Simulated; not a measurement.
# Infrared and Raman lines of GeCl₂

A single layer of GeCl₂ with a hexagonal cell, 2.9 Å from its lowest to its highest nuclei; a = 3.790 Å in the plane. Zone-centre modes computed with LDA by linear response (a plane-wave cutoff of 420 eV and 9 × 9 × 1 k-points). Each line is drawn with a width of 8 cm⁻¹, chosen for the plot; the lines are those of transverse modes.

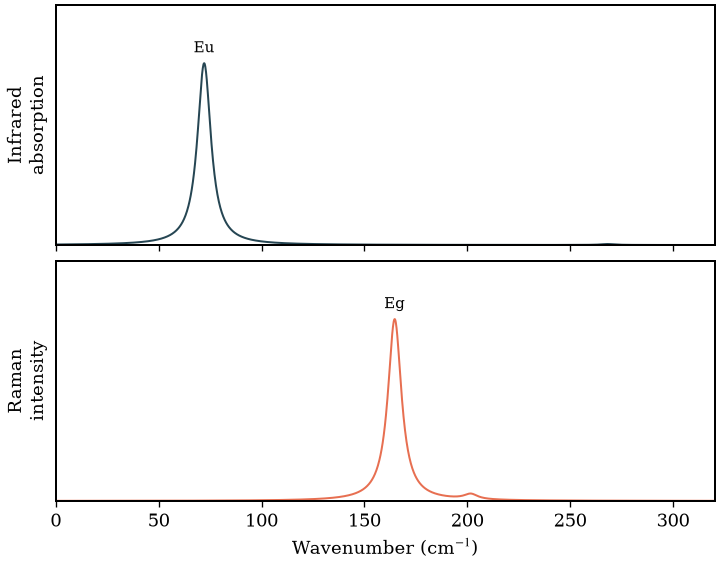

Of the 9 modes at the zone centre three are acoustic. The other 6 lie at four frequencies. Only the Eu mode at 72.1 cm⁻¹ shows in the infrared spectrum. The strongest Raman line is the Eg one at 164.7 cm⁻¹. The crystal has a centre of inversion, so no mode shows in both spectra. Away from the zone centre this structure has imaginary frequencies with LDA, so it isn't stable at this level.

| frequency (cm⁻¹) | modes | symmetry | infrared (strongest = 100) | Raman (strongest = 100) |
| --- | --- | --- | --- | --- |
| 72.1 | 2 | Eu | 100 | 0 |
| 164.7 | 2 | Eg | 0 | 100 |
| 201.7 | 1 | A1g | 0 | 2.9 |
| 268.2 | 1 | A2u | 0.5 | 0 |

Run time: 4.7 min on 8 threads of Arm Neoverse V2, shared host (DFPT phonons and Raman tensors, LDA, GeCl2, 3 atoms, k-mesh 9×9×1, cutoff 420 eV).
